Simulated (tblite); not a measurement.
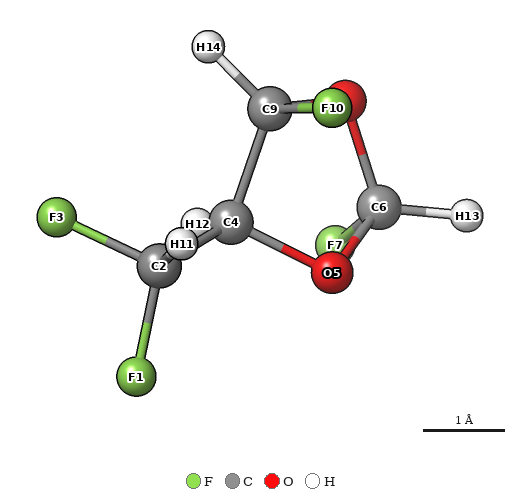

Fig. 1: The starting structure (ball-and-stick view, seen at a tilt; atoms are numbered from 1 in the order of the input). Bond lengths as drawn: C–C 1.49 to 1.51 Å, C–F 1.38 to 1.42 Å, C–H 1.08 to 1.11 Å and C–O 1.40 to 1.41 Å.

**Geometry relaxation of C$_{4}$H$_{4}$F$_{4}$O$_{2}$ (part 1 of 2)**

System: C$_{4}$H$_{4}$F$_{4}$O$_{2}$.
Method: GFN2-xTB geometry optimisation, gas phase (tblite 0.8.0).

It belongs to a series of runs on one base structure; here: constitutional isomer.

### Input file
```
{"job": {"kind": "relax", "xc": "GFN2-xTB", "basis": "xTB"}, "charge": 0, "multiplicity": 1}
F      2.099000    -1.644700    -0.417500
C      1.713700    -0.485400     0.275700
F      2.182600    -0.744100     1.590000
C      0.237900    -0.332300     0.394800
O     -0.426000    -0.255600    -0.833800
C     -1.733600    -0.017500    -0.350000
F     -2.181300    -1.252100     0.064800
O     -1.565200     0.883400     0.722300
C     -0.188400     1.003700     0.945000
F      0.213600     2.008200     0.077000
H      2.251100     0.406700    -0.043700
H     -0.276400    -1.118700     0.977300
H     -2.409700     0.353100    -1.117600
H      0.082000     1.194800     1.973700
```

The first line tells a small driver script what to run in tblite; the rest is the geometry in Å.

Run on 1 CPU thread, shared host.

Launch command:
```bash
OMP_NUM_THREADS=1 python <driver script> task.json out
```

### The program's output
```
step      E/eV     max force
  0   -1024.66547    3.090
  1   -1024.92192    0.754
  2   -1024.99420    0.643
  3   -1025.04423    0.628
  4   -1025.10480    0.419
  5   -1025.13421    0.486
  6   -1025.17609    0.555
  7   -1025.21628    0.581
  8   -1025.25261    0.467
  9   -1025.27560    0.411
 10   -1025.29194    0.320
 11   -1025.30578    0.333
 12   -1025.32058    0.293
 13   -1025.33821    0.407
 14   -1025.35958    0.377
 15   -1025.38064    0.356
 16   -1025.39710    0.312
 17   -1025.40878    0.254
 18   -1025.41844    0.229
 19   -1025.42869    0.298
 20   -1025.43714    0.238
 21   -1025.44220    0.156
 22   -1025.44536    0.142
 23   -1025.44788    0.196
 24   -1025.45002    0.137
 25   -1025.45172    0.094
 26   -1025.45276    0.065
 27   -1025.45338    0.066
 28   -1025.45394    0.063
 29   -1025.45452    0.051
 30   -1025.45502    0.053
 31   -1025.45560    0.064
 32   -1025.45640    0.074
 33   -1025.45751    0.088
 34   -1025.45888    0.084
 35   -1025.46034    0.090
 36   -1025.46175    0.091
 37   -1025.46311    0.086
 38   -1025.46441    0.088
 39   -1025.46557    0.081
 40   -1025.46658    0.072
 41   -1025.46749    0.079
 42   -1025.46834    0.075
 43   -1025.46916    0.063
 44   -1025.46995    0.062
 45   -1025.47070    0.073
 46   -1025.47133    0.057
 47   -1025.47164    0.082
 48   -1025.47208    0.058
 49   -1025.47238    0.049
 50   -1025.47283    0.051
 51   -1025.47310    0.056
 52   -1025.47353    0.056
 53   -1025.47387    0.056
 54   -1025.47424    0.057
 55   -1025.47459    0.046
 56   -1025.47492    0.041
 57   -1025.47516    0.031
 58   -1025.47530    0.026
 59   -1025.47540    0.023
 60   -1025.47546    0.021
 61   -1025.47550    0.015
 62   -1025.47552    0.012
 63   -1025.47554    0.011
 64   -1025.47556    0.011
 65   -1025.47559    0.016
 66   -1025.47562    0.017
 67   -1025.47566    0.019
 68   -1025.47570    0.018
 69   -1025.47574    0.018
 70   -1025.47580    0.021
 71   -1025.47585    0.018
 72   -1025.47587    0.010
 73   -1025.47588    0.006
```

### Trajectory as extended XYZ (Å, eV, eV/Å), 16 of the 74 frames kept, from step=0 to step=73
```
14
Properties=species:S:1:pos:R:3:forces:R:3 step=0 energy=-1024.66547
F     2.0990   -1.6447   -0.4175   -0.5580   1.8650   0.6840
C     1.7137   -0.4854    0.2757    1.5880  -2.3620   1.2030
F     2.1826   -0.7441    1.5900   -0.4460   0.3960  -1.2870
C     0.2379   -0.3323    0.3948    0.4510  -0.3000  -0.2920
O    -0.4260   -0.2556   -0.8338   -1.6320  -0.1720  -0.4630
C    -1.7336   -0.0175   -0.3500    1.6210  -0.1160  -0.2940
F    -2.1813   -1.2521    0.0648   -0.4230   0.7700   0.2230
O    -1.5652    0.8834    0.7223   -0.7310  -0.3310   0.0260
C    -0.1884    1.0037    0.9450   -1.1070   0.1970  -0.5700
F     0.2136    2.0082    0.0770    0.4840  -0.2340   0.8780
H     2.2511    0.4067   -0.0437    0.0940  -0.1220  -0.5020
H    -0.2764   -1.1187    0.9773    0.8080  -0.0990   0.2490
H    -2.4097    0.3531   -1.1176   -0.0290   0.0150  -0.0170
H     0.0820    1.1948    1.9737   -0.1210   0.4930   0.1620
14
Properties=species:S:1:pos:R:3:forces:R:3 step=5 energy=-1025.13421
F     2.0985   -1.5825   -0.4179    0.0510  -0.1500   0.0150
C     1.7571   -0.5113    0.3114    0.0090  -0.0430  -0.2460
F     2.1912   -0.7363    1.5789   -0.0250   0.1040  -0.1890
C     0.2547   -0.3427    0.3695   -0.0090  -0.0280   0.2570
O    -0.4668   -0.3034   -0.8614   -0.0320  -0.1290   0.3920
C    -1.7120   -0.0188   -0.3841   -0.1740  -0.0710   0.0800
F    -2.2565   -1.1751    0.1093   -0.2720  -0.0810   0.0370
O    -1.6081    0.8644    0.7027    0.2250   0.2990  -0.2510
C    -0.2551    0.9831    0.9427    0.2890   0.0690   0.0170
F     0.2670    2.0016    0.1749   -0.0250   0.0790  -0.0040
H     2.2660    0.3605   -0.0983    0.2370   0.2670  -0.0750
H    -0.1607   -1.1398    1.0014    0.1260  -0.2150   0.0230
H    -2.4026    0.3578   -1.1318   -0.0400   0.0730  -0.3300
H     0.0266    1.2420    1.9605   -0.3600  -0.1760   0.2750
14
Properties=species:S:1:pos:R:3:forces:R:3 step=10 energy=-1025.29194
F     2.1180   -1.5901   -0.4311   -0.0340  -0.0120  -0.0900
C     1.7871   -0.4894    0.2576   -0.1970   0.0800   0.0100
F     2.2211   -0.6927    1.5266    0.2920   0.1230   0.0480
C     0.2681   -0.3629    0.4047   -0.1240   0.0200  -0.0600
O    -0.5055   -0.4108   -0.7931    0.1390  -0.1120  -0.0590
C    -1.7480   -0.0185   -0.3926    0.0790   0.0420   0.0280
F    -2.4099   -1.0976    0.1552    0.0270   0.2090  -0.0220
O    -1.5980    0.9371    0.6102   -0.0630   0.0390   0.0140
C    -0.2596    0.9813    0.9615   -0.1220  -0.0990  -0.0080
F     0.3319    2.0144    0.2691    0.1280  -0.1310   0.1040
H     2.3283    0.3711   -0.1641   -0.1820   0.0010  -0.0270
H    -0.0189   -1.2148    1.0455   -0.1400   0.2030   0.0980
H    -2.3739    0.3552   -1.2161    0.1770  -0.1480   0.0440
H    -0.1414    1.2172    2.0244    0.0190  -0.2150  -0.0810
14
Properties=species:S:1:pos:R:3:forces:R:3 step=15 energy=-1025.38064
F     2.0948   -1.5736   -0.4594   -0.0980   0.1330   0.1240
C     1.7721   -0.4643    0.2337    0.2500  -0.0680   0.0780
F     2.3505   -0.5944    1.4628   -0.2300  -0.0280  -0.1900
C     0.2529   -0.3872    0.4421    0.1580  -0.0960   0.1690
O    -0.5107   -0.5182   -0.7426   -0.1980   0.1020   0.1020
C    -1.7380   -0.0120   -0.4103   -0.0050  -0.0530  -0.1890
F    -2.5143   -0.9716    0.1918    0.0950  -0.1590  -0.0030
O    -1.5879    1.0047    0.5201    0.2560  -0.0840  -0.2070
C    -0.2861    0.9528    0.9750    0.1530   0.0740   0.0430
F     0.4324    1.9673    0.3902   -0.0180   0.1010   0.1500
H     2.2684    0.3950   -0.2390   -0.3010   0.0740  -0.1760
H    -0.0004   -1.1923    1.1384   -0.1060  -0.1820   0.1580
H    -2.2822    0.3031   -1.3006   -0.0820   0.0850  -0.1580
H    -0.2520    1.0904    2.0556    0.1260   0.1010   0.0980
14
Properties=species:S:1:pos:R:3:forces:R:3 step=19 energy=-1025.42869
F     2.0741   -1.5593   -0.4628    0.1130  -0.1340  -0.0740
C     1.7664   -0.4533    0.2264   -0.2860   0.0050  -0.0840
F     2.3906   -0.5496    1.4196    0.0290   0.0450   0.0730
C     0.2514   -0.4138    0.4849   -0.1660   0.0110  -0.0550
O    -0.5124   -0.5645   -0.7083    0.1840  -0.1360  -0.0160
C    -1.7269   -0.0149   -0.4394    0.0950   0.0250   0.0940
F    -2.5346   -0.9369    0.1992    0.0980   0.0530  -0.1330
O    -1.5452    1.0332    0.4477   -0.0410   0.0980   0.0550
C    -0.2740    0.9419    0.9906   -0.0650   0.0110   0.0110
F     0.4833    1.9632    0.4778    0.0410   0.0020   0.1030
H     2.1697    0.4227   -0.3066   -0.1370  -0.0540  -0.0040
H    -0.0193   -1.2011    1.2077    0.1210  -0.0100  -0.0990
H    -2.2489    0.2867   -1.3593    0.0600  -0.0570   0.1650
H    -0.2749    1.0453    2.0804   -0.0470   0.1420  -0.0370
14
Properties=species:S:1:pos:R:3:forces:R:3 step=24 energy=-1025.45002
F     2.0776   -1.5640   -0.4717   -0.0630   0.0060   0.0730
C     1.7408   -0.4553    0.2097    0.1370   0.0000  -0.0050
F     2.4087   -0.5048    1.3869   -0.0340   0.0310  -0.0480
C     0.2411   -0.4294    0.5061    0.0850  -0.0220   0.0040
O    -0.5059   -0.6074   -0.6826   -0.0660   0.0560  -0.0280
C    -1.7080   -0.0144   -0.4466    0.0090   0.0680  -0.0230
F    -2.5465   -0.8986    0.1924    0.0040  -0.0420   0.0400
O    -1.5210    1.0610    0.4045    0.0160  -0.0100  -0.0070
C    -0.2794    0.9386    1.0050    0.0170  -0.0510   0.0280
F     0.5253    1.9529    0.5588    0.0110   0.0020  -0.0540
H     2.0918    0.4197   -0.3534   -0.0030   0.0200  -0.0520
H     0.0122   -1.2190    1.2324   -0.0540  -0.0560   0.0420
H    -2.2119    0.2714   -1.3756    0.0180   0.0120  -0.0180
H    -0.3255    1.0489    2.0918   -0.0790  -0.0140   0.0470
14
Properties=species:S:1:pos:R:3:forces:R:3 step=29 energy=-1025.45452
F     2.0683   -1.5690   -0.4655    0.0110  -0.0210   0.0240
C     1.7395   -0.4485    0.1976   -0.0360  -0.0130   0.0040
F     2.4317   -0.4641    1.3575    0.0280   0.0400   0.0090
C     0.2428   -0.4424    0.5219   -0.0230   0.0190   0.0190
O    -0.5093   -0.6285   -0.6646    0.0430   0.0080  -0.0050
C    -1.6991   -0.0067   -0.4521   -0.0060  -0.0340  -0.0120
F    -2.5595   -0.8663    0.1984    0.0040  -0.0030   0.0140
O    -1.4990    1.0786    0.3753   -0.0400   0.0070  -0.0090
C    -0.2807    0.9275    1.0176   -0.0060   0.0090   0.0010
F     0.5494    1.9348    0.6044    0.0050   0.0080   0.0160
H     2.0556    0.4217   -0.3949    0.0240  -0.0340  -0.0290
H     0.0222   -1.2315    1.2550    0.0070  -0.0060  -0.0390
H    -2.1837    0.2623   -1.3952   -0.0310   0.0380  -0.0130
H    -0.3787    1.0317    2.1026    0.0190  -0.0170   0.0200
14
Properties=species:S:1:pos:R:3:forces:R:3 step=34 energy=-1025.45888
F     2.0632   -1.5946   -0.4246    0.0050  -0.0280   0.0360
C     1.7378   -0.4494    0.1993    0.0680  -0.0100   0.0020
F     2.4390   -0.4249    1.3547   -0.0290   0.0340  -0.0090
C     0.2410   -0.4381    0.5213    0.0340  -0.0120  -0.0760
O    -0.4956   -0.6055   -0.6790   -0.0710   0.0290  -0.0350
C    -1.6942   -0.0036   -0.4569   -0.0300   0.0660   0.0340
F    -2.5339   -0.8767    0.1999   -0.0370  -0.0640  -0.0330
O    -1.5056    1.0769    0.3812    0.0180   0.0210   0.0350
C    -0.2881    0.9256    1.0259    0.0210  -0.0040  -0.0090
F     0.5416    1.9319    0.6100    0.0260   0.0380   0.0360
H     2.0621    0.3933   -0.4294   -0.0490  -0.0210   0.0120
H     0.0146   -1.2471    1.2297   -0.0050   0.0350   0.0160
H    -2.1985    0.2837   -1.3860    0.0370  -0.0610   0.0010
H    -0.3840    1.0279    2.1119    0.0120  -0.0240  -0.0120
14
Properties=species:S:1:pos:R:3:forces:R:3 step=39 energy=-1025.46557
F     2.0630   -1.6446   -0.3457    0.0650   0.0120   0.0380
C     1.7394   -0.4582    0.1990   -0.0330   0.0020  -0.0390
F     2.4433   -0.3470    1.3457   -0.0580  -0.0060  -0.0040
C     0.2412   -0.4327    0.5031   -0.0050   0.0250   0.0300
O    -0.4862   -0.5588   -0.7089    0.0000  -0.0170   0.0460
C    -1.6935    0.0121   -0.4540    0.0110  -0.0440  -0.0300
F    -2.5005   -0.9066    0.1878   -0.0140   0.0790  -0.0140
O    -1.5111    1.0784    0.4036    0.0100  -0.0600   0.0040
C    -0.2848    0.9221    1.0355   -0.0020   0.0170   0.0100
F     0.5416    1.9379    0.6365   -0.0150  -0.0080   0.0040
H     2.0445    0.3442   -0.4854    0.0390   0.0040  -0.0460
H    -0.0078   -1.2510    1.1935   -0.0060   0.0180  -0.0080
H    -2.2089    0.2970   -1.3756   -0.0280   0.0160   0.0010
H    -0.3808    1.0067    2.1226    0.0380  -0.0370   0.0080
```

The GFN2-xTB geometry optimisation behind this (14 atoms in its input) needed 0.72 s on one thread of Arm Neoverse N1, with a peak memory of 0.18 GiB. The machine was shared, so the time is rough.
